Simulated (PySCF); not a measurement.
**WOH₄: singlet, from a square pyramidal (ligand arrangement 1) start**

Where does singlet WOH₄ go from a square pyramidal (ligand arrangement 1) start, is the end point a minimum, and what are its modes, charges and moments?

Computed with PySCF 2.14.0. Level: PBE0, basis W def2-TZVP with ECP60, O def2-TZVP, H def2-TZVP, scalar-relativistic core potentials, no spin–orbit coupling, density fitting.

## Step 1: Starting geometry

6 atoms, charge 0, spin multiplicity 1.

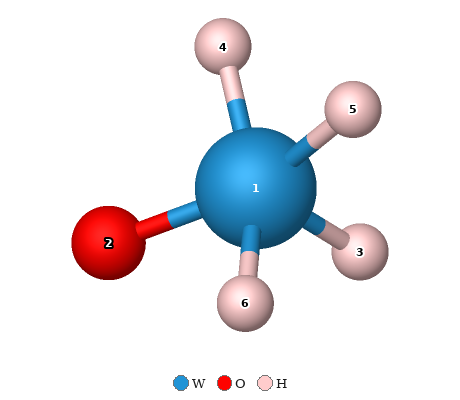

As it starts; tungsten blue, oxygen red, hydrogen pink; atoms are numbered from 1 in the order of the file.

```xyz
6
charge 0 multiplicity 1
W     0.0000    0.1276    0.0257
O     0.0000   -1.6037   -0.3423
H     0.0000    0.1276    1.7157
H     1.6531    0.1276   -0.3257
H     0.0000    1.7807   -0.3257
H    -1.6531    0.1276   -0.3257
```

## Step 2: Square pyramidal (ligand arrangement 1) start, singlet: relaxation

The steps below are one call of a driver around PySCF. For each, scf.py gives the equivalent set-up of the SCF; relaxations use the driver's own optimiser. Before each start the driver seeks the lowest SCF state from one or more starting densities and follows internal instabilities, so scf.py alone need not reach the same state.

The program finds Cs symmetry in the start, which this walk keeps.

Input file scf.py:

```python
from pyscf import gto, scf, dft
mol = gto.M(atom='''
W      0.000000     0.127593     0.025715
O      0.000000    -1.603707    -0.342285
H      0.000000     0.127593     1.715715
H      1.653100     0.127593    -0.325685
H      0.000000     1.780693    -0.325685
H     -1.653100     0.127593    -0.325685''',
    basis={'W': 'def2-TZVP', 'O': 'def2-TZVP', 'H': 'def2-TZVP'},
    ecp={'W': 'def2-TZVP'},
    charge=0, spin=0)
mf = dft.RKS(mol, xc='PBE0')
mf.grids.atom_grid = (50, 194)
aux = {'W': 'def2-universal-JKFIT', 'O': 'def2-universal-JKFIT', 'H': 'def2-universal-JKFIT'}
mf = mf.density_fit(auxbasis=aux)
mf.kernel()
```

The optimiser's trace:

```
step  energy (Eh)  change (kJ/mol)  largest symmetric gradient (Eh/bohr)
   0  -144.546048             0.00                               0.12553
   1  -144.589165          -113.20                               0.05485
   2  -144.609708          -167.14                               0.02502
   3  -144.618084          -189.13                               0.03494
   4  -144.628155          -215.57                               0.02398
   5  -144.633746          -230.25                               0.01333
   6  -144.635345          -234.45                               0.00633
   7  -144.635719          -235.43                               0.00531
   8  -144.635882          -235.86                               0.00098
   9  -144.635900          -235.91                               0.00049
  10  -144.635901          -235.91                               0.00036
  11  -144.635902          -235.91                               0.00008
```

The walk took 33 s on 4 threads, shared host.

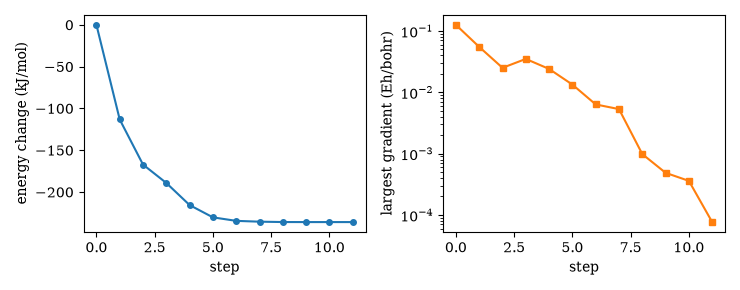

How energy and gradient fall.

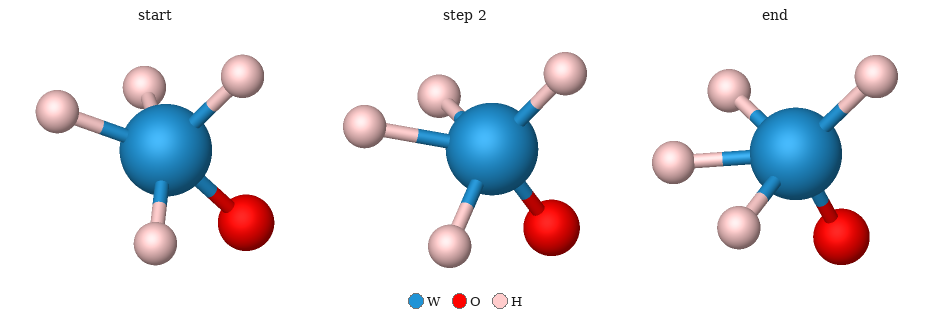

Start and end of the relaxation, with a step between.

After 11 steps and 235.9 kJ/mol it ends at Cs: W–H 1.685 Å (×2), W–H 1.697 Å, W–H 1.772 Å, W–O 1.672 Å; H–W–H 59.3° (×2), H–W–H 110.4° (×2), H–W–H 118.7°, H–W–H 132.1°, H–W–O 99.1° (×2), H–W–O 109.2°.

## Step 3: Vibrations and properties at this point

The point is checked on the finer grid, and tightened if its gradient asks for it. The Hessian and the dipole derivatives come from central differences of analytic gradients, with steps of 0.01 bohr.

scf.py: that of step 2 with these lines changed.

```diff
@@ -3,6 +3,6 @@
-W      0.000000     0.127593     0.025715
-O      0.000000    -1.603707    -0.342285
-H      0.000000     0.127593     1.715715
-H      1.653100     0.127593    -0.325685
-H      0.000000     1.780693    -0.325685
-H     -1.653100     0.127593    -0.325685''',
+W      0.000000     0.102582     0.065665
+O      0.000000    -1.363845    -0.737583
+H      0.000000     0.100776     1.837300
+H      1.449520     0.729332    -0.522477
+H      0.000000     1.362301    -1.071751
+H     -1.449520     0.729332    -0.522477''',
@@ -13 +13 @@
-mf.grids.atom_grid = (50, 194)
+mf.grids.atom_grid = (75, 302)
```

The driver hands on the density of the step before, so the log starts near convergence.

Log of the central SCF (cycles and frontier levels):

```text
init E= -144.635891794253
  HOMO = -0.309784354374461  LUMO = -0.12028422427964  gap/eV = 5.15656
cycle= 1 E= -144.635891794238  delta_E= 1.52e-11  |g|= 1.04e-05  |ddm|= 6.14e-06
  HOMO = -0.309783863588247  LUMO = -0.120283297423551  gap/eV = 5.15657
cycle= 2 E= -144.635891794041  delta_E= 1.97e-10  |g|= 3.33e-05  |ddm|= 1.92e-05
  HOMO = -0.309784300570097  LUMO = -0.120284074961418  gap/eV = 5.15656
cycle= 3 E= -144.635891794247  delta_E= -2.06e-10  |g|= 6.92e-07  |ddm|= 1.47e-05
  HOMO = -0.309784254657941  LUMO = -0.120284015126376  gap/eV = 5.15656
cycle= 4 E= -144.635891794255  delta_E= -7.73e-12  |g|= 1.19e-07  |ddm|= 5.81e-07
  HOMO = -0.30978427322103  LUMO = -0.120284050516961  gap/eV = 5.15656
Extra cycle  E= -144.635891794257  delta_E= -1.88e-12  |g|= 2.09e-07  |ddm|= 2.73e-07
converged SCF energy = -144.635891794257
```

The whole step took 1.8 min.

Geometry: Cs; W–H 1.685 Å (×2), W–H 1.697 Å, W–H 1.772 Å, W–O 1.672 Å; H–W–H 59.3° (×2), H–W–H 110.4° (×2), H–W–H 118.7°, H–W–H 132.1°, H–W–O 99.1° (×2), H–W–O 109.2°.

Modes, for the most abundant isotopes:

```tsv
symmetry	ω (cm⁻¹)	IR (km/mol)	μ (u)	type
a''	211	136	1.08	bend
a'	575	9.1	1.18	bend
a'	678	22.7	1.03	bend
a''	745	41.3	1.07	bend
a'	789	40.1	1.04	bend
a'	942	77.8	1.05	bend
a''	1014	115	1.01	bend
a'	1098	125	8.06	mixed
a'	1881	252	1.02	stretch
a'	2021	46.7	1.01	stretch
a'	2083	17.5	1.01	stretch
a''	2084	103	1.02	stretch
```

All wavenumbers are real: a minimum.

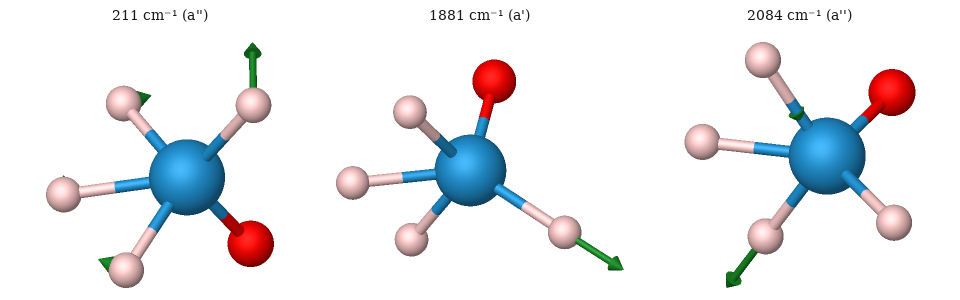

How the atoms move in 3 of the modes.

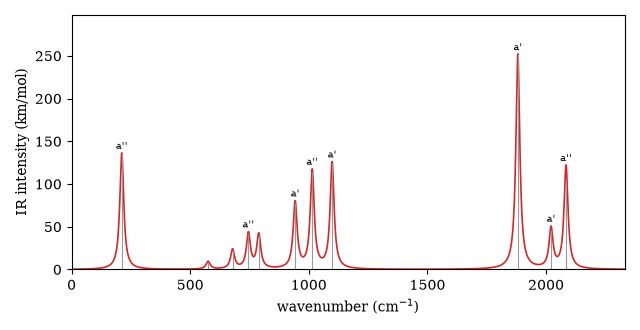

The harmonic infrared spectrum (widths in cm⁻¹). Lines are broadened to a width of 20 cm⁻¹ (Lorentzian).

Constants and moments:

```yaml
Dipole_moment: 1.81 D
Highest_occupied_level: -8.43 eV
Lowest_empty_level: -3.27 eV
Rotational_constants: 1.592, 0.3577, 0.3423 cm⁻¹
Zero-point_energy: 84.5 kJ/mol
Principal_polarisabilities: 45.5, 45.9, 47.6 bohr³
Atomisation_energy_without_zero-point_energy: 1846 kJ/mol
Principal_traceless_quadrupole_moments_about_the_centre_of_mass: -2.45, -0.04, 2.49 D Å
Entropy_at_298.15_K_and_1_bar: 280.8 J/(mol K)
Heat_capacity_Cp_at_298.15_K: 59.7 J/(mol K)
Enthalpy_at_298.15_K_above_0_K: 12.87 kJ/mol
Rotational_symmetry_number: 1
```

Populations by atom (charges in e):

| atom | Mulliken | Löwdin | polar tensor | Mayer order to W1 |
| --- | --- | --- | --- | --- |
| W1 | 0.51 | 0.36 | 1.14 | – |
| O2 | -0.41 | -0.21 | -0.61 | 2.29 |
| H3 | -0.14 | -0.15 | -0.33 | 0.95 |
| H4,6 | 0.00 | -0.01 | -0.10 | 0.96 |
| H5 | 0.05 | 0.00 | -0.01 | 0.91 |

Outer orbital energies (eV). occupied: -26.40, -12.19, -11.67, -11.56, -11.33, -9.89, -9.62, -8.43; empty: -3.27, -1.76, -1.11, -0.90.

Mulliken populations on W1 (outside its core potential): s 2.77, p 6.61, d 4.03, f 0.08.

## Step 4: Stability of the closed shell

At the lowest minimum the closed shell is tested against spin polarisation, on the (50, 194) grid. It is stable.

## Step 5: Results

| quantity | value |
| --- | --- |
| minimum | singlet, Cs |
| geometry | W–H 1.685 Å (×2), W–H 1.697 Å, W–H 1.772 Å, W–O 1.672 Å; H–W–H 59.3° (×2), H–W–H 110.4° (×2), H–W–H 118.7°, H–W–H 132.1°, H–W–O 99.1° (×2), H–W–O 109.2° |
| wavenumbers (cm⁻¹) | 211 (a''), 575 (a'), 678 (a'), 745 (a''), 789 (a'), 942 (a'), 1014 (a''), 1098 (a'), 1881 (a'), 2021 (a'), 2083 (a'), 2084 (a'') |
| dipole moment | 1.81 D |
| highest occupied, lowest empty level | -8.43, -3.27 eV |
| polar-tensor charge of W1 | +1.14 e |
| zero-point energy | 84.5 kJ/mol |
| entropy at 298.15 K | 280.8 J/(mol K) |
| atomisation energy (no zero-point energy) | 1846 kJ/mol |

What this shows: The square pyramidal (ligand arrangement 1) start keeps its Cs symmetry and ends in a minimum. In the infrared the band at 1881 cm⁻¹ (a', stretch) leads. Other starts or spin states, not run here, may lie lower. A two-component treatment could change these values noticeably.

The search up to here took 2.5 min.
